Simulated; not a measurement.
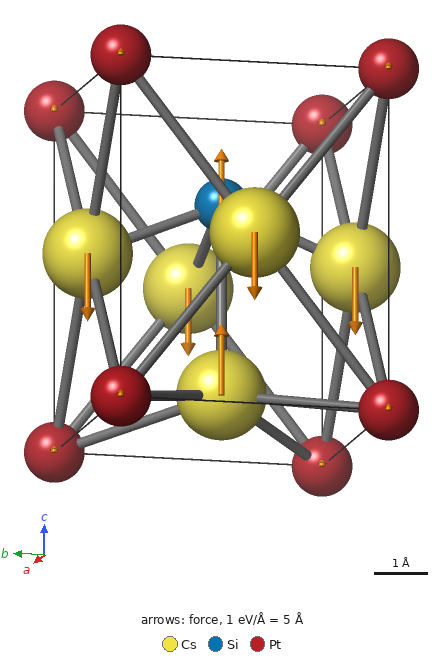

Starting geometry of solid Cs$_{3}$SiPt (a generated structure, set up in P4mm) (coarse preliminary run) with the computed forces as orange arrows. Style: ball-and-stick. Shown: the cell of the calculation, from a free direction.

Method: DFT PBE, scalar-relativistic, plane waves, PAW.

The input:
```yaml
crystal:
  lattice:
    - [5.20928911, 0.0, 0.0]
    - [0.0, 5.20928911, 0.0]
    - [0.0, 0.0, 6.59159863]
  atoms:
    - { symbol: Cs, position: [0.5, 0.5, 0.1059] }
    - { symbol: Cs, position: [0.0, 0.5, 0.5] }
    - { symbol: Cs, position: [0.5, 0.0, 0.5] }
    - { symbol: Si, position: [0.5, 0.5, 0.662] }
    - { symbol: Pt, position: [0.0, 0.0, 0.0] }
basis:
  ecutwfc: 420
kpoints:
  mp_grid: { grid: [4, 4, 4] }
hamiltonian:
  xc: pbe
scf:
  occupations: { method: gaussian, width: 0.1 }
  lower_state_search: "off"
output:
  forces: true
  stress: true
  eigenvalues: true
relax:
  adjacent_minimum: "off"
  f_tol: 0.04
  max_steps: 70
  cell: { stress_tol: 0.4 }
```

Run as
```bash
dft run input.yaml --threads 1 --pin off --max-ram 2560MiB --backend cpu --events-out ev --progress --plain --runs-dir out
```

What follows when this structure is relaxed?

It isn't relaxed: the largest force vector, on Cs1, is 0.28 eV/Å. The final displacements have little in common with the starting forces (cosine between the two patterns −0.06). The largest move relative to the cell is that of Pt5, 1.94 Å along +c. Largest moves by element: Pt 1.94 Å, Si 0.81 Å, Cs 0.44 Å. Cell: a = b 5.209 → 6.322 Å (+21.4 %), c 6.592 → 7.740 Å (+17.4 %). Volume +73.0 %. Near-neighbour distances that change, for instance: Cs2–Pt5 4.201 → 6.923 Å, Cs1–Pt5 3.749 → 4.736 Å, Cs1–Si4 2.926 → 3.807 Å, Cs2–Pt5 (another image) 4.201 → 3.535 Å. Near contacts open: Cs2–Pt5 (4.20 → 6.92 Å), Cs3–Pt5 (4.20 → 6.92 Å). Among the angles between lasting bonds that change: Cs2–Pt5–Cs2 76.6° → 126.8°, Pt5–Cs3–Pt5 76.6° → 126.8°, Cs2–Si4–Cs2 135.4° → 152.0°. The space group stays P4mm (No. 99). After 14 accepted moves (17 points after the start) the energy has fallen by 503 meV per atom. Largest force component: 0.28 eV/Å at the start, 0.0067 eV/Å at the end. The pressure goes from 7.20 to −0.01 GPa. The line search rejected the trial step at point 11 of the run, counted from 0. The SCF was repeated twice at an unchanged geometry on a basis and grid sized afresh for the cell, which shifted the energy by 19.2 meV per atom at most.

Time and hardware: the PBE cell relaxation behind this (5 atoms in its input) took 3.3 min of wall time on one thread of Arm Neoverse V2, with a peak memory of 0.52 GiB. The host was shared, so the time is rough. The program was a development build.
